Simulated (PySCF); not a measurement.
C6H8, SMILES `C1=CC=CCC1`.

Method: B3LYP/def2-SVPD; geometry: GFN2-xTB; program: PySCF. No frequency check shows the geometry to be a minimum.

Coordinates in Å:

```
C1      -0.1121    1.4062    0.0642
C2      -1.2506    0.7180    0.1070
C3      -1.2506   -0.7180   -0.1070
C4      -0.1121   -1.4062   -0.0642
C5       1.1866   -0.7227    0.2492
C6       1.1866    0.7227   -0.2492
H7      -0.0935    2.4788    0.1903
H8      -2.1972    1.2044    0.2913
H9      -2.1972   -1.2044   -0.2913
H10     -0.0935   -2.4788   -0.1903
H11      1.3240   -0.7375    1.3380
H12      2.0228   -1.2690   -0.1904
H13      2.0228    1.2690    0.1904
H14      1.3240    0.7375   -1.3380
```

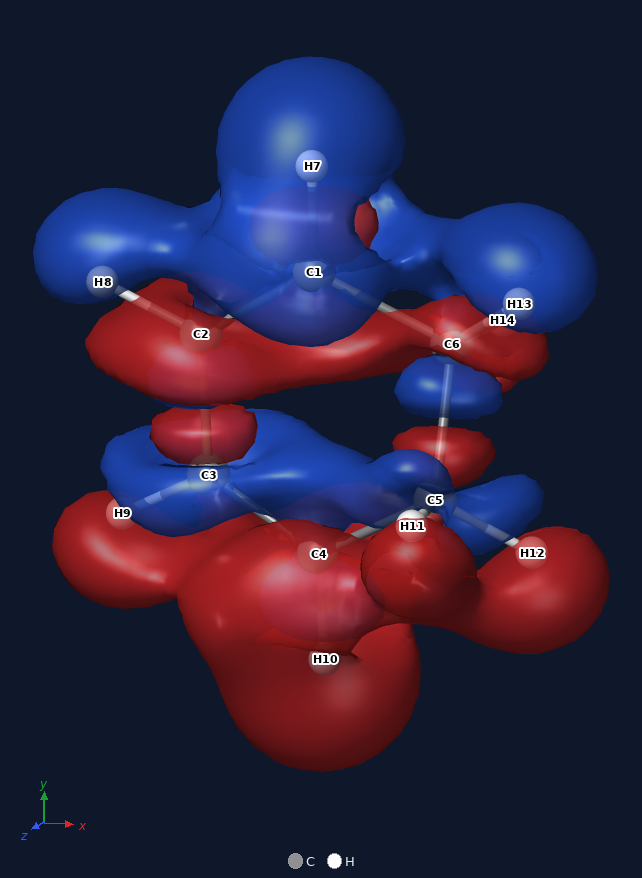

Change of the electron density in a uniform field of 0.26 V/Å, surfaces at ±0.0015 e/Å³ (red: gain, blue: loss).

Question: Along which Cartesian direction does the field point?

Answer: Along +y: electrons gather on the −y side, against the field.

Question: How large is the response?

Answer: The induced dipole is 0.99 D (along the field); α along this axis, from the fields in both directions, is 78 bohr³ (11.5 Å³).

Question: Which atoms gain and lose the most charge?

Answer: Electrons gather most on H10 (Hirshfeld charge changes by −0.014 e) and leave H7 most (+0.014 e); 0.085 electrons are displaced in all.

Time and hardware: the PySCF run behind this (14 atoms in its input) took 70 s (wall time) on one thread of Arm Neoverse V2. The host was shared with other jobs, which can slow a run.
